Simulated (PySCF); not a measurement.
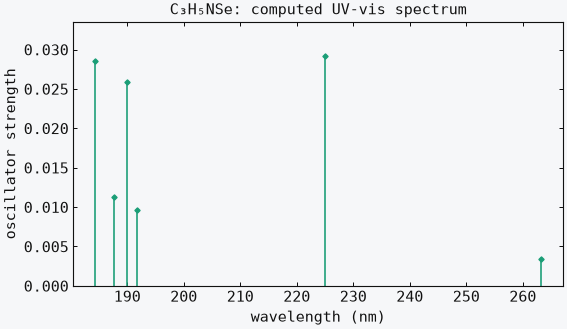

Computed absorption of C₃H₅NSe, SMILES N#CCC[SeH]. Vertical TDDFT excitations, B3LYP/def2-SVPD, PySCF 2.14.0, at a PBE0-D3(BJ)/def2-SVP geometry (no frequency check), gas phase. The lowest 6 singlet states are shown.

Where is the lowest singlet, and is it bright?

S1 lies at 4.71 eV (263 nm) with f = 0.003, mainly HOMO → LUMO (98 %); it is dark or nearly so.

List the transitions behind the spectrum.

```
state  E (eV)  λ (nm)      f        main character
   S1    4.71     263  0.003    HOMO → LUMO (98 %)
   S2    5.51     225  0.029  HOMO → LUMO+1 (99 %)
   S3    6.47     192  0.010  HOMO → LUMO+2 (89 %)
   S4    6.52     190  0.026  HOMO → LUMO+3 (75 %)
   S5    6.61     188  0.011  HOMO → LUMO+4 (87 %)
   S6    6.73     184  0.029  HOMO → LUMO+5 (78 %)
```

Known limits of this run: spin-orbit coupling is left out, and with Se it can shift these levels and split any degenerate set; one conformer of a flexible molecule; core orbitals are frozen in the response.

The TDDFT B3LYP/def2-SVPD run behind this (10 atoms in its input) needed 14 s of wall time on one thread of AMD EPYC 7B13, with a peak memory of 0.79 GiB. The host was shared with other jobs, which can slow a run.
